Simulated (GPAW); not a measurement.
# Transmission: B chain with a Cl atom on top of one atom

The transmission of a B chain with a Cl atom on top of one atom, at zero bias (LDA in GPAW, DZP basis). The grey steps count the channels that the perfect lead has open at each energy, the most that could pass. The atoms stand where they were built, without relaxation. Both spins are treated alike.

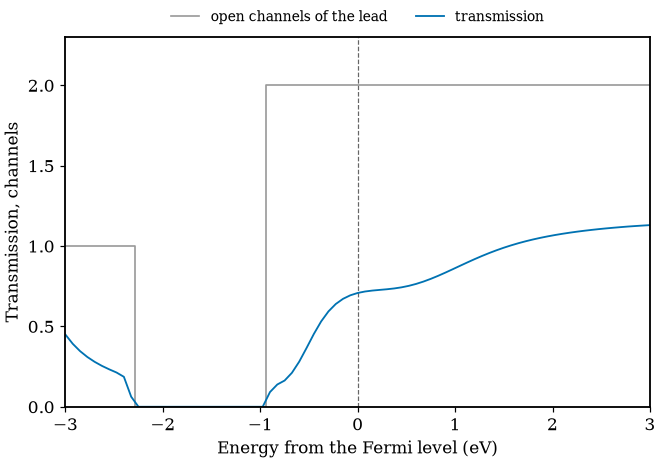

At the Fermi level the lead offers two channels for each spin, of which 0.708 gets through. That makes a conductance of 0.708 G₀ (G₀ = 2e²/h). The leads are straight, evenly spaced chains, which a free chain of such atoms needn't be.

Values given without a source come from calculations.

Measured cost: 26 s on 1 thread of Arm Neoverse V2, shared host (GPAW, transmission, LDA, LCAO, B13Cl, 14 atoms, k-mesh 1×1×4, basis dzp, transverse mesh 1×1).
